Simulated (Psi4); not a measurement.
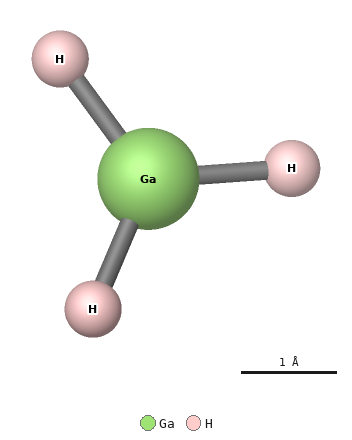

**Figure 1.** The structure as given in the input (ball-and-stick view, seen at a tilt). Sticks mark near contacts. Bond lengths as drawn: Ga–H 1.57 Å.

**Run report: GaH3, single-point calculation**

System: GaH3, SMILES [GaH3].
Method: HF/aug-cc-pV5Z, RHF (Psi4 1.11).

The geometry comes from this level: PBE0-D4/def2-TZVP.

Input (gah3.in):
```
memory 1.6 GB

molecule system {
  0 1
  Ga     0.02532233    -0.02815692    -0.00869274
  H      2.36669300     0.64968784     1.67750988
  H     -1.04331779    -2.79263727    -0.01833034
  H     -1.24419568     2.05734483    -1.68884824
  units au
  symmetry c1
}

set globals {
  basis        aug-cc-pV5Z
  puream       true
  scf_type     df
  df_basis_scf def2-universal-jkfit
}

E = energy("hf")
print_variables()
```

Command:
```bash
psi4 gah3.in gah3.out -n 1
```

What the program printed:
```
Psi4 1.11 release

   => Loading Basis Set <=

    Name: AUG-CC-PV5Z
    Role: ORBITAL
    Keyword: BASIS

         ---------------------------------------------------------
                                   SCF
                              RHF Reference
                        1 Threads,   1525 MiB Core
         ---------------------------------------------------------

  ==> Geometry <==

    Molecular point group: c1
    Full point group: C1

    Geometry (in Bohr), charge = 0, multiplicity = 1:

       Center              X                  Y                   Z               Mass
    ------------   -----------------  -----------------  -----------------  -----------------
         GA          -0.000044999598     0.000015882244     0.000050293585    68.925573500000
         H            2.341325670402     0.677860642244     1.686252913585     1.007825032230
         H           -1.068685119598    -2.764464467756    -0.009587306415     1.007825032230
         H           -1.269563009598     2.085517632244    -1.680105206415     1.007825032230

  Running in c1 symmetry.

  Rotational constants: A =      4.53335  B =      4.53309  C =      2.26661 [cm^-1]
  Rotational constants: A = 135906.45343  B = 135898.64251  C =  67951.31418 [MHz]
  Nuclear repulsion =   31.962558418829840

  Charge       = 0
  Multiplicity = 1
  Electrons    = 34
  Nalpha       = 17
  Nbeta        = 17

  ==> Algorithm <==

  SCF Algorithm Type is DF.
  DIIS enabled.
  MOM disabled.
  Fractional occupation disabled.
  Guess Type is SAD.
  Energy threshold   = 1.00e-06
  Density threshold  = 1.00e-06
  Integral threshold = 1.00e-12

  ==> Primary Basis <==

  Basis Set: AUG-CC-PV5Z
    Blend: AUG-CC-PV5Z
    Number of shells: 92
    Number of basis functions: 380
    Number of Cartesian functions: 511
    Spherical Harmonics?: true
    Max angular momentum: 5

   => Loading Basis Set <=

    Name: DEF2-UNIVERSAL-JKFIT
    Role: JKFIT
    Keyword: DF_BASIS_SCF

  ==> Integral Setup <==

  DFHelper Memory: AOs need 0.378 GiB; user supplied 1.118 GiB.
  SCF_SUBTYPE=INCORE selected. In-core MEM_DF algorithm will be used.
  Using in-core AOs.

  ==> MemDFJK: Density-Fitted J/K Matrices <==

    J tasked:                   Yes
    K tasked:                   Yes
    wK tasked:                   No
    Memory [MiB]:              1144
    Algorithm:                 Core
    Schwarz Cutoff:           1E-12
    Mask sparsity (%):       1.1247
    Fitting Condition:        1E-10

   => Auxiliary Basis Set <=

  Basis Set: DEF2-UNIVERSAL-JKFIT
    Blend: DEF2-UNIVERSAL-JKFIT
    Number of shells: 78
    Number of basis functions: 320
    Number of Cartesian functions: 431
    Spherical Harmonics?: true
    Max angular momentum: 5

  Minimum eigenvalue in the overlap matrix is 1.5265562496E-05.
  Reciprocal condition number of the overlap matrix is 1.5490829396E-06.
    Using symmetric orthogonalization.

  ==> Pre-Iterations <==

  SCF Guess: Superposition of Atomic Densities via on-the-fly atomic UHF (no occupation information).

   -------------------------
    Irrep   Nso     Nmo
   -------------------------
     A        380     380
   -------------------------
    Total     380     380
   -------------------------

  ==> Iterations <==

                           Total Energy        Delta E     RMS |[F,P]|

   @DF-RHF iter SAD: -1920.71946929212118   -1.92072e+03   0.00000e+00
   @DF-RHF iter   1: -1923.11610290112185   -2.39663e+00   9.56491e-03 DIIS/ADIIS
   @DF-RHF iter   2: -1920.54023417989492    2.57587e+00   1.51554e-02 DIIS/ADIIS
   @DF-RHF iter   3: -1924.98851977216327   -4.44829e+00   4.18224e-04 DIIS/ADIIS
   @DF-RHF iter   4: -1925.00476985835849   -1.62501e-02   8.85569e-05 DIIS
   @DF-RHF iter   5: -1925.00560410851472   -8.34250e-04   2.84786e-05 DIIS
   @DF-RHF iter   6: -1925.00566042924902   -5.63207e-05   3.45092e-06 DIIS
   @DF-RHF iter   7: -1925.00566141181116   -9.82562e-07   5.73015e-07 DIIS
  Energy and wave function converged.

  ==> Post-Iterations <==

    Orbital Energies [Eh]
    ---------------------

    Doubly Occupied:

       1A   -378.811675     2A    -48.163918     3A    -42.493156
       4A    -42.489457     5A    -42.489457     6A     -6.391523
       7A     -4.487903     8A     -4.480603     9A     -4.480602
      10A     -1.201110    11A     -1.196165    12A     -1.196165
      13A     -1.189819    14A     -1.189818    15A     -0.598631
      16A     -0.428627    17A     -0.428615

    Virtual:

      18A      0.012395    19A      0.021151    20A      0.021151
      21A      0.024296    22A      0.043620    23A      0.060054
      24A      0.066853    25A      0.066853    26A      0.074826
      27A      0.074826    28A      0.077386    29A      0.077387
      30A      0.088689    31A      0.150910    32A      0.154754
      33A      0.160693    34A      0.168541    35A      0.168542
      36A      0.170290    37A      0.183744    38A      0.183746
      39A      0.194976    40A      0.194978    41A      0.198443
      42A      0.203015    43A      0.203016    44A      0.216275
      45A      0.216277    46A      0.216565    47A      0.282089
      48A      0.282090    49A      0.314503    50A      0.322956
      51A      0.322961    52A      0.326351    53A      0.350571
      54A      0.350573    55A      0.353491    56A      0.358281
      57A      0.396580    58A      0.396580    59A      0.423023
      60A      0.462493    61A      0.462496    62A      0.537617
      63A      0.537619    64A      0.553426    65A      0.554805
      66A      0.554807    67A      0.555809    68A      0.567689
      69A      0.575481    70A      0.582064    71A      0.582064
      72A      0.624851    73A      0.624853    74A      0.639919
      75A      0.644551    76A      0.644553    77A      0.649253
      78A      0.674647    79A      0.674649    80A      0.677670
      81A      0.683022    82A      0.683024    83A      0.691070
      84A      0.727588    85A      0.727589    86A      0.745843
      87A      0.745847    88A      0.761073    89A      0.761077
      90A      0.786090    91A      0.801707    92A      0.801710
      93A      0.821800    94A      0.826073    95A      0.857966
      96A      0.861229    97A      0.861234    98A      0.896743
      99A      1.041170   100A      1.074188   101A      1.074197
     102A      1.113103   103A      1.113105   104A      1.116343
     105A      1.153477   106A      1.165822   107A      1.165826
     108A      1.195905   109A      1.242341   110A      1.242345
     111A      1.348755   112A      1.372290   113A      1.372292
     114A      1.374761   115A      1.383259   116A      1.383266
     117A      1.390673   118A      1.425451   119A      1.425457
     120A      1.439674   121A      1.439679   122A      1.450518
     123A      1.450526   124A      1.463659   125A      1.478357
     126A      1.478364   127A      1.498009   128A      1.528300
     129A      1.540261   130A      1.542095   131A      1.542113
     132A      1.544994   133A      1.544995   134A      1.558488
     135A      1.602725   136A      1.602734   137A      1.624566
     138A      1.624571   139A      1.626902   140A      1.658951
     141A      1.671091   142A      1.671094   143A      1.692444
     144A      1.725959   145A      1.725967   146A      1.737784
     147A      1.737792   148A      1.753478   149A      1.764670
     150A      1.856302   151A      1.856304   152A      1.871795
     153A      1.884372   154A      1.952705   155A      1.952718
     156A      1.976852   157A      2.003474   158A      2.003486
     159A      2.044354   160A      2.158095   161A      2.158115
     162A      2.175979   163A      2.175998   164A      2.257277
     165A      2.276278   166A      2.276285   167A      2.289761
     168A      2.562123   169A      2.602898   170A      2.602925
     171A      2.620745   172A      2.620774   173A      2.658653
     174A      2.677665   175A      2.695558   176A      2.712060
     177A      2.744543   178A      2.764576   179A      2.764595
     180A      2.824397   181A      2.824400   182A      2.836302
     183A      2.836325   184A      2.954072   185A      2.954090
     186A      2.967323   187A      2.967349   188A      2.988489
     189A      3.050575   190A      3.050588   191A      3.059363
     192A      3.059385   193A      3.113175   194A      3.148376
     195A      3.152465   196A      3.156293   197A      3.156306
     198A      3.180431   199A      3.337468   200A      3.337476
     201A      3.346736   202A      3.346742   203A      3.374024
     204A      3.386318   205A      3.393618   206A      3.456864
     207A      3.474101   208A      3.474124   209A      3.520567
     210A      3.520588   211A      3.586414   212A      3.599638
     213A      3.599667   214A      3.616351   215A      3.616360
     216A      3.660692   217A      3.660694   218A      3.661895
     219A      3.671917   220A      3.689129   221A      3.689138
     222A      3.716184   223A      3.716186   224A      3.763546
     225A      3.763554   226A      3.801549   227A      3.919301
     228A      3.939573   229A      3.957901   230A      3.957910
     231A      3.968157   232A      4.036618   233A      4.036664
     234A      4.042877   235A      4.042940   236A      4.070154
     237A      4.077662   238A      4.142791   239A      4.142806
     240A      4.189554   241A      4.189604   242A      4.241243
     243A      4.243939   244A      4.243965   245A      4.273735
     246A      4.273780   247A      4.291856   248A      4.446384
     249A      4.446434   250A      4.485122   251A      4.485158
     252A      4.502386   253A      4.511076   254A      4.559478
     255A      4.891876   256A      4.891931   257A      4.914469
     258A      4.962143   259A      5.056356   260A      5.056424
     261A      5.177422   262A      5.177451   263A      5.261117
     264A      5.372395   265A      5.372458   266A      5.403925
     267A      5.533376   268A      5.590472   269A      5.647735
     270A      5.709161   271A      5.709209   272A      5.848477
     273A      5.848585   274A      5.974727   275A      5.974745
     276A      5.998634   277A      6.023434   278A      6.071723
     279A      6.071790   280A      6.182599   281A      6.182638
     282A      6.221416   283A      6.328809   284A      6.356973
     285A      6.356986   286A      6.366762   287A      6.366779
     288A      6.642134   289A      6.642175   290A      6.666172
     291A      6.906390   292A      6.980497   293A      6.980590
     294A      7.065830   295A      7.065873   296A      7.216385
     297A      7.577597   298A      7.577614   299A      7.703016
     300A      7.790523   301A      7.790673   302A      9.160357
     303A     10.474166   304A     10.474362   305A     13.050765
     306A     13.050776   307A     13.063390   308A     13.069402
     309A     13.069414   310A     13.085508   311A     13.198706
     312A     13.199629   313A     13.237325   314A     13.237331
     315A     13.255982   316A     13.258950   317A     13.268855
     318A     13.275122   319A     13.275125   320A     13.284991
     321A     13.285003   322A     13.288331   323A     13.303921
     324A     13.303933   325A     13.306484   326A     13.368676
     327A     13.368700   328A     13.371315   329A     13.371326
     330A     13.380913   331A     13.415983   332A     13.415994
     333A     13.429283   334A     13.429292   335A     13.433195
     336A     13.443453   337A     13.480460   338A     13.530515
     339A     13.530528   340A     13.565228   341A     13.565283
     342A     13.575211   343A     13.711932   344A     13.711979
     345A     13.874371   346A     13.898753   347A     13.917835
     348A     13.917892   349A     13.945182   350A     13.945248
     351A     14.243025   352A     14.243096   353A     14.436328
     354A     14.518515   355A     14.535578   356A     14.535588
     357A     14.559377   358A     14.615351   359A     14.615396
     360A     14.717408   361A     14.717425   362A     14.751949
     363A     14.828297   364A     14.828300   365A     15.005672
     366A     15.082142   367A     15.082195   368A     15.196676
     369A     15.431601   370A     15.431729   371A     17.206273
     372A     17.509471   373A     17.515542   374A     17.515615
     375A     17.707922   376A     18.016208   377A     18.016268
     378A     18.598142   379A     18.598230   380A     19.005389

    Final Occupation by Irrep:
              A
    DOCC [    17 ]
    NA   [    17 ]
    NB   [    17 ]

  @DF-RHF Final Energy: -1925.00566141181116

   => Energetics <=

    Nuclear Repulsion Energy =             31.9625584188298397
    One-Electron Energy =               -2750.5002882344438149
    Two-Electron Energy =                 793.5320684038030095
    Total Energy =                      -1925.0056614118111611

Computation Completed

Properties will be evaluated at   0.000000,   0.000000,   0.000000 [a0]

Properties computed using the SCF density matrix

 Multipole Moments:

 ------------------------------------------------------------------------------------
     Multipole            Electronic (a.u.)      Nuclear  (a.u.)        Total (a.u.)
 ------------------------------------------------------------------------------------

 L = 1.  Multiply by 2.5417464519 to convert [e a0] to [Debye]
 Dipole X            :         -0.0026581            0.0016826           -0.0009756
 Dipole Y            :          0.0009368           -0.0005938            0.0003430
 Dipole Z            :          0.0029327           -0.0018805            0.0010522
 Magnitude           :                                                    0.0014753

 ------------------------------------------------------------------------------------

	total time  =         11 seconds =       0.18 minutes

  Variable Map:
  ----------------------------------------------------------------------------
  "CURRENT ENERGY"           =>   -1925.005661411811
  "CURRENT REFERENCE ENERGY" =>   -1925.005661411811
  "DD SOLVATION ENERGY"      =>       0.000000000000
  "HF KINETIC ENERGY"        =>    1925.034317628468
  "HF POTENTIAL ENERGY"      =>   -3850.039979040279
  "HF TOTAL ENERGY"          =>   -1925.005661411811
  "HF VIRIAL RATIO"          =>       1.999985113919
  "NUCLEAR REPULSION ENERGY" =>      31.962558418830
  "ONE-ELECTRON ENERGY"      =>   -2750.500288234444
  "PCM POLARIZATION ENERGY"  =>       0.000000000000
  "PE ENERGY"                =>       0.000000000000
  "SCF ITERATION ENERGY"     =>   -1925.005661411811
  "SCF ITERATIONS"           =>       7.000000000000
  "SCF TOTAL ENERGY"         =>   -1925.005661411811
  "TWO-ELECTRON ENERGY"      =>     793.532068403803

  Array Variable Map:
  ----------------------------------------------------------------------------
  "CURRENT DIPOLE"           =>      -0.000975592800 ... 0.001052178174 1 by 3
  "SCF DIPOLE"               =>      -0.000975592800 ... 0.001052178174 1 by 3
  "SCF TOTAL ENERGIES"       =>   -1920.719469292121 ... -1925.005661411811 1 by 8

    Psi4 run time: 0:00:11.80
```

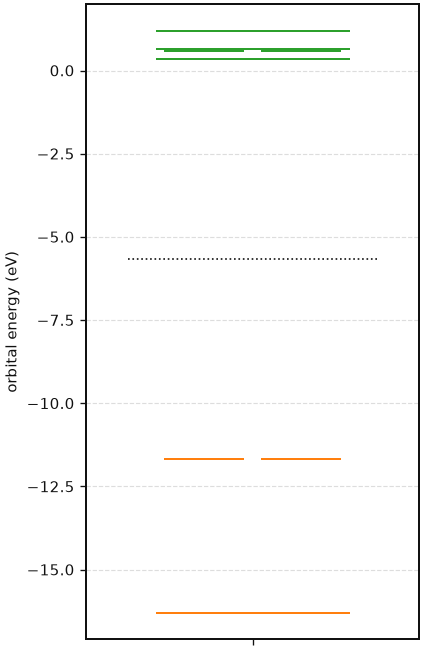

**Figure 2.** Orbital energies near the frontier; the dotted line parts filled from empty levels, and levels within 0.02 eV of each other stand side by side. Highest filled −11.66 eV, lowest empty 0.34 eV, 12.00 eV apart.

Results in brief:

- outcome: converged
- total energy: −1925.005661 hartree
- basis functions: 380
- HOMO: −11.66 eV
- LUMO: 0.34 eV
- dipole moment: 0.00 D
- hardware: 1 thread of Intel Xeon (Granite Rapids), 12 GiB of memory available, shared host
- wall time: 13 s
- peak memory: 1.5 GiB
